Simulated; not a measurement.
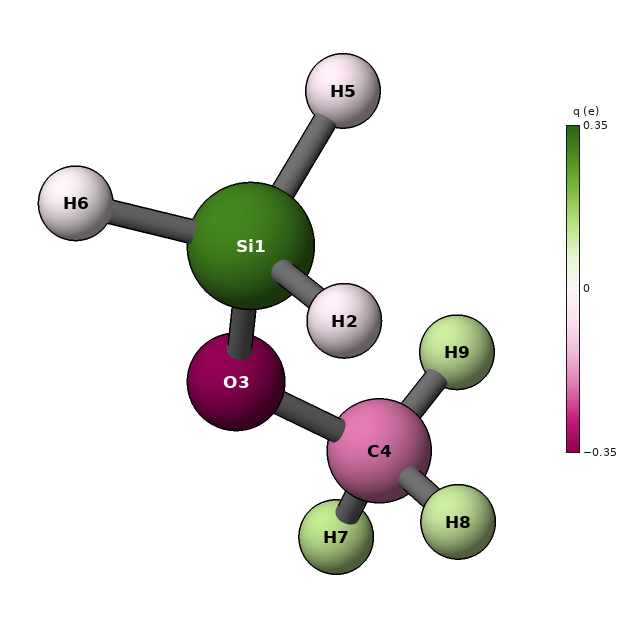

Atoms are coloured by their Mulliken charges. Computed geometry: PBE0-D4/def2-TZVP optimisation. Method: RKS PBE0-D4/def2-TZVP.

Give the Mulliken charges atom by atom.

| atom | value (e) |
| --- | --- |
| Si1 | 0.30 |
| H2 | −0.04 |
| O3 | −0.35 |
| C4 | −0.21 |
| H5 | −0.04 |
| H6 | −0.03 |
| H7 | 0.13 |
| H8 | 0.12 |
| H9 | 0.12 |

Mulliken values depend strongly on the basis set and can even reverse the polarity of a bond.

The PBE0-D4/def2-TZVP vibrational analysis behind this (9 atoms in its input) needed 40 s on 4 threads of Arm Neoverse V2. The host was shared with other jobs. The program was a development build.
